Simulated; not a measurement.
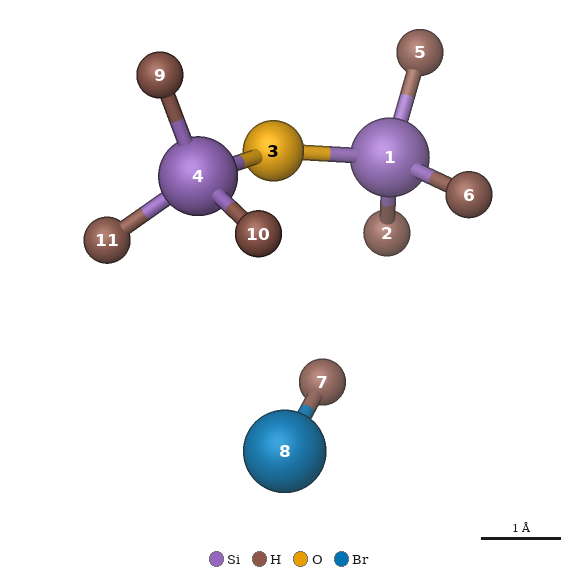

Numbered structure. The computed structure is the end point of a PBE0-D4/def2-TZVP optimisation.

What is the geometry at Si4?

Si4 has 4 neighbours (O3 at 1.64, H9 at 1.48, H10 at 1.49, H11 at 1.48 Å); the arrangement is tetrahedral.

Describe the coordination of atom 3.

O3 has 2 neighbours (Si1 at 1.63, Si4 at 1.64 Å); the arrangement is bent.

Describe the coordination of atom 1.

Si1 has 4 neighbours (H2 at 1.49, O3 at 1.63, H5 at 1.48, H6 at 1.49 Å); the arrangement is tetrahedral.

Time and hardware: the PBE0-D4/def2-TZVP run behind this (11 atoms in its input) took 48 s of wall time on 8 threads of AMD EPYC 7B13. The host was shared, so the time is rough. The program was a development build.
